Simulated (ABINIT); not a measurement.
## Quasiparticle gap of InP (F-43m) in ABINIT

How does a plane-wave GW calculation on InP (F-43m) run from the first input to the gap?

Calculated with ABINIT 10.8.3; PBE and many-body steps on it, plane waves.

The database entry behind the starting cell differs from later determinations by our own check (0.1 to 0.3 % short, probably kX units), so it need not match the best structure at ambient conditions.

## 1. Starting point

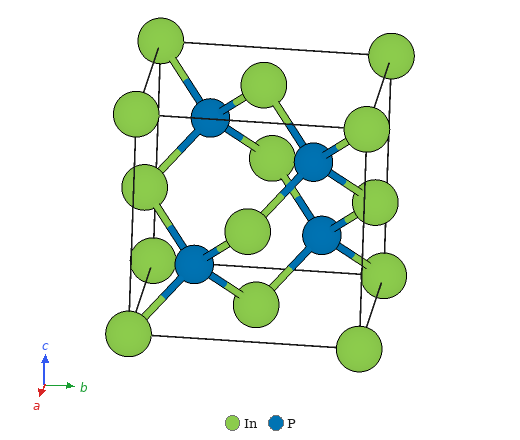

The cell as given, slightly off an axis (indium green, phosphorus blue). This picture shows the conventional cell, with its axes. Bonds to atoms that aren't drawn are left out. Some periodic images of atoms are drawn too.

As a file:

```cif
data_structure
_symmetry_space_group_name_H-M 'F-43m'
_symmetry_Int_Tables_number 216
_cell_length_a 5.8610
_cell_length_b 5.8610
_cell_length_c 5.8610
_cell_angle_alpha 90.000
_cell_angle_beta 90.000
_cell_angle_gamma 90.000
_cell_volume 201.33
loop_
_atom_site_label
_atom_site_type_symbol
_atom_site_symmetry_multiplicity
_atom_site_Wyckoff_symbol
_atom_site_fract_x
_atom_site_fract_y
_atom_site_fract_z
_atom_site_occupancy
In1 In 4 a 0.00000 0.00000 0.00000 1
P1 P 4 d 0.25000 0.25000 0.75000 1
```

The cell and positions come from the Crystallography Open Database and are kept as given unless a step says otherwise.

## 2. Ground state

This step: ABINIT 10.8.3; DFT, PBE, plane waves, norm-conserving pseudopotentials.

The ground-state density comes first.

run.abi

```
acell 3*1.0 Angstrom
rprim 
  0.000000000000 2.930500000000 2.930500000000
  2.930500000000 -0.000000000000 2.930500000000
  2.930500000000 2.930500000000 0.000000000000
ntypat 2
znucl 49 15
natom 2
typat 1 2
xred 
  0.000000000000 0.000000000000 0.000000000000
  0.250000000000 0.250000000000 0.250000000000
pp_dirpath "pseudos"
pseudos "In.upf, P.upf"
ecut 33
ngkpt 6 6 6
nshiftk 1
shiftk 0 0 0
kptopt 1
chksymbreak 0
nband 18
occopt 1
tolvrs 1e-10
nstep 60
prtwf 0
optforces 0
optstress 0
indata_prefix "in"
outdata_prefix "out"
tmpdata_prefix "tmp"
```

Command:

```console
OMP_NUM_THREADS=1 mpirun -n 8 abinit run.abi > log
```

Numbers of over 12 decimals in the logs are rounded to 6 here.

The program printed:

```text
.Version 10.8.3 of ABINIT. v10.8.2 released Aug 2026.

 Symmetries : space group F-4 3 m (#216); Bravais cF (face-center cubic)
================================================================================
 Values of the parameters that define the memory need of the present run
     intxc =       0    ionmov =       0      iscf =       7    lmnmax =       6
     lnmax =       6     mgfft =      45  mpssoang =       3    mqgrid =    3001
     natom =       2  nloc_mem =       1    nspden =       1   nspinor =       1
    nsppol =       1      nsym =      24    n1xccc =    2501    ntypat =       2
    occopt =       1   xclevel =       2
-    mband =          18        mffmem =           1         mkmem =           2
       mpw =        3100          nfft =       91125          nkpt =          16
================================================================================
  Rough estimation (10% accuracy) of disk space for files :
================================================================================

--------------------------------------------------------------------------------
------------- Echo of variables that govern the present computation ------------
--------------------------------------------------------------------------------
 -outvars: echo values of preprocessed input variables --------
            acell      1.8897261259E+00  1.8897261259E+00  1.8897261259E+00 Bohr

      chksymbreak           0
             ecut      3.30000000E+01 Hartree
-          fftalg         312

              ixc     -101130
              kpt      0.00000000E+00  0.00000000E+00  0.00000000E+00
                       1.66666667E-01  0.00000000E+00  0.00000000E+00
                       3.33333333E-01  0.00000000E+00  0.00000000E+00
                       5.00000000E-01  0.00000000E+00  0.00000000E+00
                       1.66666667E-01  1.66666667E-01  0.00000000E+00
                       3.33333333E-01  1.66666667E-01  0.00000000E+00
                       5.00000000E-01  1.66666667E-01  0.00000000E+00
                      -3.33333333E-01  1.66666667E-01  0.00000000E+00
                      -1.66666667E-01  1.66666667E-01  0.00000000E+00
   [... 5 further rows ...]
                      -3.33333333E-01  3.33333333E-01  1.66666667E-01
                      -3.33333333E-01  5.00000000E-01  1.66666667E-01
         kptrlatt        6    0    0      0    6    0      0    0    6
          kptrlen      4.69901511E+01
P           mkmem           2
            natom           2
            nband          18
            ngfft          45      45      45
             nkpt          16
            nstep          60
             nsym          24
           ntypat           2
              occ      2.000000  2.000000  2.000000  2.000000  2.000000  2.000000
                       2.000000  2.000000  2.000000  2.000000  2.000000  2.000000
                       2.000000  0.000000  0.000000  0.000000  0.000000  0.000000
        optforces           0
        optstress           0
            prtwf           0
            rprim      0.0000000000E+00  2.9305000000E+00  2.9305000000E+00
[...]
spgroup         216

           tolvrs      1.00000000E-10

             xred      0.0000000000E+00  0.0000000000E+00  0.0000000000E+00
[...]
znucl       49.00000   15.00000

================================================================================

 chkinp: Checking input parameters for consistency.

================================================================================
== DATASET  1 ==================================================================
-   mpi_nproc: 8, omp_nthreads: 1 (-1 if OMP is not activated)

--- !DatasetInfo
iteration_state: {dtset: 1, }
dimensions: {natom: 2, nkpt: 16, mband: 18, nsppol: 1, nspinor: 1, nspden: 1, mpw: 3100, }
cutoff_energies: {ecut:  33.0, pawecutdg:  -1.0, }
electrons: {nelect:   2.60000000E+01, charge:   0.00000000E+00, occopt:   1.00000000E+00, tsmear:   1.00000000E-02, }

 Real(R)+Recip(G) space primitive vectors, cartesian coordinates (Bohr,Bohr^-1):
 R(1)=  0.0000000  5.5378424  5.5378424  G(1)= -0.0902879  0.0902879  0.0902879
 R(2)=  5.5378424  0.0000000  5.5378424  G(2)=  0.0902879 -0.0902879  0.0902879
 R(3)=  5.5378424  5.5378424  0.0000000  G(3)=  0.0902879  0.0902879 -0.0902879
 Unit cell volume ucvol=  3.3966576E+02 bohr^3
 Angles (23,13,12)=  6.00000000E+01  6.00000000E+01  6.00000000E+01 degrees

 getcut: wavevector=  0.0000  0.0000  0.0000  ngfft=  45  45  45
         ecut(hartree)=     33.000   => boxcut(ratio)=   2.17258

--- Pseudopotential description ------------------------------------------------
- In Generated using ONCVPSP code by D. R. Hamann
- 49.00000  21.00000  171031                  znucl, zion, pspdat
12 -101130 2 -1 1964                          pspcod,pspxc,lmax,lloc,mmax
     nproj     2     2     2
  pspatm : epsatm=   33.77322108
         --- l  ekb(1:nproj) -->
[...]
pspatm: atomic psp has been read  and splines computed

- P Generated using ONCVPSP code by D. R. Hamann
- 15.00000   5.00000  171031                  znucl, zion, pspdat
12 -101130 2 -1 1298                          pspcod,pspxc,lmax,lloc,mmax
     nproj     2     2     2
  pspatm : epsatm=    8.05910421
         --- l  ekb(1:nproj) -->
[...]
2   -3.154982   -0.827415
 pspatm: atomic psp has been read  and splines computed

   1.08764046E+03                                ecore*ucvol(ha*bohr**3)
--------------------------------------------------------------------------------

_setup2: Arith. and geom. avg. npw (full set) are    3076.875    3076.851

================================================================================

--- !BeginCycle
iteration_state: {dtset: 1, }
solver: {iscf: 7, nstep: 60, nline: 4, wfoptalg: 0, }
tolerances: {tolvrs: 1.00E-10, }

     iter   Etot(hartree)      deltaE(h)  residm     vres2
 ETOT  1  -205.97379630002    -2.060E+02 2.231E-01 2.035E+02
 ETOT  2  -206.37873386066    -4.049E-01 1.252E-02 2.815E+01
 ETOT  3  -206.38174677282    -3.013E-03 2.083E-02 7.750E-01
 ETOT  4  -206.38178877304    -4.200E-05 7.453E-04 6.304E-02
 ETOT  5  -206.38179190036    -3.127E-06 1.917E-04 6.390E-03
 ETOT  6  -206.38179338651    -1.486E-06 1.096E-03 2.070E-03
 ETOT  7  -206.38179369326    -3.067E-07 7.848E-05 4.100E-06
 ETOT  8  -206.38179369380    -5.420E-10 2.939E-04 8.570E-08
 ETOT  9  -206.38179369381    -1.276E-11 1.631E-05 3.250E-09
 ETOT 10  -206.38179369381    -2.530E-12 5.739E-05 2.705E-10
 ETOT 11  -206.38179369381    -6.253E-13 3.083E-06 1.165E-11

 At SCF step   11       vres2   =  1.17E-11 < tolvrs=  1.00E-10 =>converged.

--- !ResultsGS
iteration_state: {dtset: 1, }
comment   : Summary of ground state results
lattice_vectors:
- [  0.0000000,   5.5378424,   5.5378424, ]
- [  5.5378424,  -0.0000000,   5.5378424, ]
- [  5.5378424,   5.5378424,   0.0000000, ]
lattice_lengths: [   7.83169,    7.83169,    7.83169, ]
lattice_angles: [ 60.000,  60.000,  60.000, ] # degrees, (23, 13, 12)
lattice_volume:   3.3966576E+02
convergence: {deltae: -6.253E-13, res2:  1.165E-11, residm:  3.083E-06, diffor:  0.000E+00, }
etotal    :  -2.06381794E+02
entropy   :   0.00000000E+00
fermie    :   1.82435607E-01
cartesian_stress_tensor: null
pressure_GPa: null
xred      :
- [  0.0000E+00,   0.0000E+00,   0.0000E+00, In]
- [  2.5000E-01,   2.5000E-01,   2.5000E-01,  P]
cartesian_forces: null
force_length_stats: {min: null, max: null, mean: null, }

 Integrated electronic density in atomic spheres:
 ------------------------------------------------
 Atom  Sphere_radius  Integrated_density
    1        2.00000         17.85064401
    2        2.00000          2.75896772
================================================================================

 ----iterations are completed or convergence reached----

 Mean square residual over all n,k,spin=   10.723E-09; max=  30.825E-07
 reduced coordinates (array xred) for    2 atoms
       0.000000000000      0.000000000000      0.000000000000
       0.250000000000      0.250000000000      0.250000000000
 rms dE/dt=  0.0000E+00; max dE/dt=  0.0000E+00; dE/dt below (all hartree)
    1       0.000000000000      0.000000000000      0.000000000000
    2       0.000000000000      0.000000000000      0.000000000000

 cartesian coordinates (angstrom) at end:
    1      0.000000     0.000000     0.000000
    2      1.465250     1.465250     1.465250
 length scales=  1.889726125908  1.889726125908  1.889726125908 bohr
              =  1.000000000000  1.000000000000  1.000000000000 angstroms
 prteigrs : about to open file out_EIG
 Fermi (or HOMO) energy (hartree) =   0.18244   Average Vxc (hartree)=  -0.34806
 Eigenvalues (hartree) for nkpt=  16  k points:
 kpt#   1, nband= 18, wtk=  0.00463, kpt=  0.0000  0.0000  0.0000 (reduced coord)
  -4.04594   -2.51987   -2.51987   -2.51987   -0.33970   -0.33970   -0.33970   -0.33420
  -0.33420   -0.24085    0.18244    0.18244    0.18244    0.20849    0.33265    0.33265
   0.33265    0.49824
 prteigrs : prtvol=0 or 1, do not print more k-points.

--- !EnergyTerms
iteration_state     : {dtset: 1, }
comment             : Components of total free energy in Hartree
kinetic             :  7.02144370806368E+01
hartree             :  7.44753590612905E+01
xc                  : -3.01419855988576E+01
Ewald energy        : -1.04054616797132E+02
psp_core            :  3.20209033028539E+00
local_psp           : -2.04256010233885E+02
non_local_psp       : -1.58210675361525E+01
total_energy        : -2.06381793693814E+02
total_energy_eV     : -5.61593470234075E+03
band_energy         : -2.64771403849233E+01

== END DATASET(S) ==============================================================
================================================================================

 -outvars: echo values of variables after computation  --------
           etotal     -2.0638179369E+02
            nband          18
             nkpt          16
          spgroup         216
 [... the other variables as echoed above ...]

 Calculation completed.
```

It took 14 s on 8 MPI ranks of Intel Xeon Platinum 8488C (Sapphire Rapids), shared host; peak memory 0.68 GiB; 1.8 min of CPU time.

Numbers from this step:

* total energy: -5615.9347 eV
* gap: 0.7089 eV
* k of the valence top: 0, 0, 0
* k of the conduction bottom: 0, 0, 0
* least direct gap: 0.7089 eV

The gap is direct, at Γ.

(Continued in part 2 of 3.)

[Paths, hosts, dates, memory and timing lines, banners, echoed tables and standing remarks are left out of the program output.]

[Logs are printed without paths, hosts, clocks, repeated set-up lines and the standing remarks that a program may print on its own settings, such as how far it seeks lower states.]

[Runs of the session that timed out or met a known fault of the program may be left out.]

[Hosts, paths, dates, database ids (printed as entryN), source tags and the programs' standing remarks are cut or masked in the printed files.]

[G0W0 gaps are taken among the corrected bands and points alone; a level outside them can change the order at an edge.]

[Where the unnamed code stands beside ABINIT at settings called matched, ABINIT's density can come from a denser mesh and the files from another edition; pairs whose starting gaps differed by over 0.03 eV were left out, so agreement reads better than it is.]
